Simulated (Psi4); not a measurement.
## Single-point calculation of PF4

System: PF4, multiplicity 2.
Method: r2SCAN/def2-SVP, UKS, dispersion D4 (Psi4 1.11).

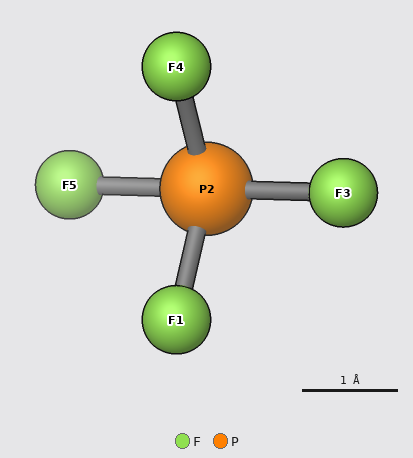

Figure 1. The input geometry (ball-and-stick view, seen at a tilt; atoms are numbered from 1 in the order of the input). Bond lengths as drawn: F–P 1.54 to 1.58 Å.

Summary

- outcome: converged
- total energy: −740.150376 hartree
- dispersion energy: −0.000709 hartree
- basis functions: 74
- ⟨S²⟩: 0.753
- dipole moment: 0.71 D
- hardware: 1 thread of AMD EPYC (Zen 3), 176 GiB of memory available, shared host
- wall time: 14 s
- peak memory: 0.7 GiB

Input (job.py)
```python
import psi4

psi4.set_memory('1600 MB')
psi4.set_num_threads(1)
psi4.core.set_output_file('run.log', False)

molecule = psi4.geometry("""
0 2
F     -0.029730    -1.188600     0.981750
P      0.000000     0.000000     0.000000
F      0.153700    -1.003060    -1.209740
F      1.343610     0.657350    -0.374340
F     -0.153690     1.003060     1.209740
symmetry c1
""")

options = {'basis': 'def2-SVP', 'reference': 'uks'}
psi4.set_options(options)

E, wfn = psi4.energy("r2scan-d4", molecule=molecule, return_wfn=True)
print(f'r2scan-d4 energy: {E:.10f} Eh')
```

Launch command:
```bash
python job.py
```

What the program printed
```
=> Loading Basis Set <=

    Name: DEF2-SVP
    Role: ORBITAL
    Keyword: BASIS

   => R2SCAN-D4(BJ,EEQ)ATM: Empirical Dispersion <=

        a1 =       0.515592
        a2 =       5.773429
       alp =      16.000000
        s6 =       1.000000
        s8 =       0.601875
        s9 =       1.000000
        ga =       3.000000
        gc =       2.000000
        wf =       6.000000

         ---------------------------------------------------------
                                   SCF
                              UKS Reference
                        1 Threads,   1525 MiB Core
         ---------------------------------------------------------

  ==> Geometry <==

    Molecular point group: c1
    Full point group: C1

    Geometry (in Angstrom), charge = 0, multiplicity = 2:

       Center              X                  Y                   Z               Mass
    ------------   -----------------  -----------------  -----------------  -----------------
         F           -0.263089115462    -1.094245046321     0.873868320162    18.998403162730
         P           -0.233359115462     0.094354953679    -0.107881679838    30.973761998420
         F           -0.079659115462    -0.908705046321    -1.317621679838    18.998403162730
         F            1.110250884538     0.751704953679    -0.482221679838    18.998403162730
         F           -0.387049115462     1.097414953679     1.101858320162    18.998403162730

  Running in c1 symmetry.

  Rotational constants: A =      0.20479  B =      0.15424  C =      0.10375 [cm^-1]
  Rotational constants: A =   6139.54686  B =   4623.94420  C =   3110.24959 [MHz]
  Nuclear repulsion =  290.458861066271652

  Charge       = 0
  Multiplicity = 2
  Electrons    = 51
  Nalpha       = 26
  Nbeta        = 25

  ==> Algorithm <==

  SCF Algorithm Type is DF.
  DIIS enabled.
  MOM disabled.
  Fractional occupation disabled.
  Guess Type is SAD.
  Energy threshold   = 1.00e-06
  Density threshold  = 1.00e-06
  Integral threshold = 1.00e-12

  ==> Primary Basis <==

  Basis Set: DEF2-SVP
    Blend: DEF2-SVP
    Number of shells: 32
    Number of basis functions: 74
    Number of Cartesian functions: 79
    Spherical Harmonics?: true
    Max angular momentum: 2

  ==> DFT Potential <==

   => LibXC <=

    Version 7.1.2

   => Composite Functional: R2SCAN-D4BJEEQATM <=

    r2SCAN Meta-GGA XC Functional  (0.1021/acs.jpclett.0c02405)

    Deriv               =              1
    GGA                 =           TRUE
    Meta                =           TRUE

    Exchange Hybrid     =          FALSE
    MP2 Hybrid          =          FALSE

   => Exchange Functionals <=

    1.0000   XC_MGGA_X_R2SCAN

   => Correlation Functionals <=

    1.0000   XC_MGGA_C_R2SCAN

   => LibXC Density Thresholds  <==

    XC_MGGA_C_R2SCAN:  1.00E-15
    XC_MGGA_X_R2SCAN:  1.00E-11

   => Molecular Quadrature <=

    Radial Scheme          =       TREUTLER
    Pruning Scheme         =           NONE
    Nuclear Scheme         =       TREUTLER

    Blocking Scheme        =         OCTREE
    BS radius alpha        =              1
    Pruning alpha          =              1
    Radial Points          =             75
    Spherical Points       =            302
    Total Points           =         108271
    Total Blocks           =            868
    Max Points             =            256
    Max Functions          =             72
    Weights Tolerance      =       1.00E-15

   => Loading Basis Set <=

    Name: (DEF2-SVP AUX)
    Role: JKFIT
    Keyword: DF_BASIS_SCF

  ==> Integral Setup <==

  DFHelper Memory: AOs need 0.020 GiB; user supplied 0.657 GiB.
  SCF_SUBTYPE=INCORE selected. In-core MEM_DF algorithm will be used.
  Using in-core AOs.

  ==> MemDFJK: Density-Fitted J/K Matrices <==

    J tasked:                   Yes
    K tasked:                    No
    wK tasked:                   No
    Memory [MiB]:               672
    Algorithm:                 Core
    Schwarz Cutoff:           1E-12
    Mask sparsity (%):       1.3879
    Fitting Condition:        1E-10

   => Auxiliary Basis Set <=

  Basis Set: (DEF2-SVP AUX)
    Blend: DEF2-UNIVERSAL-JKFIT
    Number of shells: 138
    Number of basis functions: 436
    Number of Cartesian functions: 527
    Spherical Harmonics?: true
    Max angular momentum: 4

  Cached 100.0% of DFT collocation blocks in 0.461 [GiB].

  Minimum eigenvalue in the overlap matrix is 3.0468430640E-02.
  Reciprocal condition number of the overlap matrix is 8.6038960942E-03.
    Using symmetric orthogonalization.

  ==> Pre-Iterations <==

  SCF Guess: Superposition of Atomic Densities via on-the-fly atomic UHF (no occupation information).

   -------------------------
    Irrep   Nso     Nmo
   -------------------------
     A         74      74
   -------------------------
    Total      74      74
   -------------------------

  ==> Iterations <==

                           Total Energy        Delta E     RMS |[F,P]|

   @DF-UKS iter SAD:  -740.19183866648245   -7.40192e+02   0.00000e+00
   @DF-UKS iter   1:  -740.03409993572564    1.57739e-01   8.21161e-03 DIIS/ADIIS
   @DF-UKS iter   2:  -739.85414961931406    1.79950e-01   1.28762e-02 DIIS/ADIIS
   @DF-UKS iter   3:  -740.14916023280182   -2.95011e-01   7.67082e-04 DIIS/ADIIS
   @DF-UKS iter   4:  -740.14996493328977   -8.04700e-04   4.73404e-04 DIIS/ADIIS
   @DF-UKS iter   5:  -740.15033814797960   -3.73215e-04   1.37098e-04 DIIS/ADIIS
   @DF-UKS iter   6:  -740.15037533516499   -3.71872e-05   1.14847e-05 DIIS
   @DF-UKS iter   7:  -740.15037566846536   -3.33300e-07   2.77209e-06 DIIS
   @DF-UKS iter   8:  -740.15037568932348   -2.08581e-08   4.70988e-07 DIIS
  Energy and wave function converged.

  ==> Post-Iterations <==

   Electrons on quadrature grid:
      Nalpha   =   25.9999973359 ; deviation = -2.664e-06
      Nbeta    =   24.9999971220 ; deviation = -2.878e-06
      Ntotal   =   50.9999944578 ; deviation = -5.542e-06

   @Spin Contamination Metric:   2.557350884E-03
   @S^2 Expected:                7.500000000E-01
   @S^2 Observed:                7.525573509E-01
   @S   Expected:                5.000000000E-01
   @S   Observed:                5.000000000E-01

    Orbital Energies [Eh]
    ---------------------

    Alpha Occupied:

       1A    -76.973980     2A    -24.543696     3A    -24.543560
       4A    -24.520040     5A    -24.519827     6A     -6.678236
       7A     -4.828337     8A     -4.827060     9A     -4.826506
      10A     -1.256734    11A     -1.202905    12A     -1.178082
      13A     -1.149245    14A     -0.652035    15A     -0.553249
      16A     -0.547404    17A     -0.528820    18A     -0.485490
      19A     -0.459835    20A     -0.453581    21A     -0.443722
      22A     -0.412525    23A     -0.400086    24A     -0.388918
      25A     -0.370414    26A     -0.259128

    Alpha Virtual:

      27A      0.015166    28A      0.060479    29A      0.189284
      30A      0.220706    31A      0.454135    32A      0.465235
      33A      0.482713    34A      0.528037    35A      0.529062
      36A      0.566992    37A      0.768258    38A      0.920284
      39A      1.024505    40A      1.099012    41A      1.131487
      42A      1.139621    43A      1.143312    44A      1.166329
      45A      1.167979    46A      1.196879    47A      1.257847
      48A      1.316527    49A      1.361299    50A      1.403495
      51A      1.496966    52A      1.545709    53A      1.808388
      54A      1.863461    55A      2.972794    56A      2.972831
      57A      2.985131    58A      2.986284    59A      2.987578
      60A      2.990092    61A      3.003559    62A      3.009538
      63A      3.022195    64A      3.029574    65A      3.031787
      66A      3.034061    67A      3.041704    68A      3.205329
      69A      3.246052    70A      3.335456    71A      3.419823
      72A      3.440885    73A      3.647368    74A      3.820515

    Beta Occupied:

       1A    -76.970162     2A    -24.542042     3A    -24.541907
       4A    -24.513805     5A    -24.513598     6A     -6.674950
       7A     -4.824715     8A     -4.823114     9A     -4.818920
      10A     -1.251478    11A     -1.200022    12A     -1.167252
      13A     -1.140089    14A     -0.637482    15A     -0.547807
      16A     -0.539626    17A     -0.507583    18A     -0.483389
      19A     -0.450492    20A     -0.440152    21A     -0.439994
      22A     -0.403291    23A     -0.394815    24A     -0.384938
      25A     -0.366844

    Beta Virtual:

      26A     -0.149633    27A      0.064367    28A      0.073099
      29A      0.213608    30A      0.243669    31A      0.475002
      32A      0.485655    33A      0.506399    34A      0.537141
      35A      0.557528    36A      0.629229    37A      0.797585
      38A      0.930528    39A      1.028596    40A      1.103245
      41A      1.134474    42A      1.143553    43A      1.153555
      44A      1.171989    45A      1.186348    46A      1.214698
      47A      1.270662    48A      1.322431    49A      1.363149
      50A      1.407627    51A      1.504799    52A      1.549260
      53A      1.813086    54A      1.880219    55A      2.979088
      56A      2.981287    57A      2.990609    58A      2.991365
      59A      2.994851    60A      2.996803    61A      3.007414
      62A      3.015253    63A      3.035604    64A      3.035813
      65A      3.036250    66A      3.046571    67A      3.056086
      68A      3.210910    69A      3.266154    70A      3.347767
      71A      3.436428    72A      3.450958    73A      3.652895
      74A      3.839072

    Final Occupation by Irrep:
              A
    DOCC [    25 ]
    SOCC [     1 ]
    NA   [    26 ]
    NB   [    25 ]

  @DF-UKS Final Energy:  -740.15037568932348

   => Energetics <=

    Nuclear Repulsion Energy =            290.4588610662716519
    One-Electron Energy =               -1605.8952491089000887
    Two-Electron Energy =                 640.4266406568028742
    DFT Exchange-Correlation Energy =     -65.1399196191472640
    Empirical Dispersion Energy =          -0.0007086843505902
    VV10 Nonlocal Energy =                  0.0000000000000000
    Total Energy =                       -740.1503756893234822

  UHF NO Occupations:
  HONO-2 :   24  A 1.9996540
  HONO-1 :   25  A 1.9992982
  HONO-0 :   26  A 1.0000000
  LUNO+0 :   27  A 0.0007018
  LUNO+1 :   28  A 0.0003460
  LUNO+2 :   29  A 0.0001644
  LUNO+3 :   30  A 0.0000236

Computation Completed

Properties will be evaluated at   0.000000,   0.000000,   0.000000 [a0]

Properties computed using the SCF density matrix

 Multipole Moments:

 ------------------------------------------------------------------------------------
     Multipole            Electronic (a.u.)      Nuclear  (a.u.)        Total (a.u.)
 ------------------------------------------------------------------------------------

 L = 1.  Multiply by 2.5417464519 to convert [e a0] to [Debye]
 Dipole X            :         -0.0934251           -0.1441953           -0.2376204
 Dipole Y            :          0.0377590            0.0583030            0.0960621
 Dipole Z            :         -0.0431728           -0.0666614           -0.1098342
 Magnitude           :                                                    0.2788457

 ------------------------------------------------------------------------------------

	total time  =         12 seconds =       0.20 minutes
```
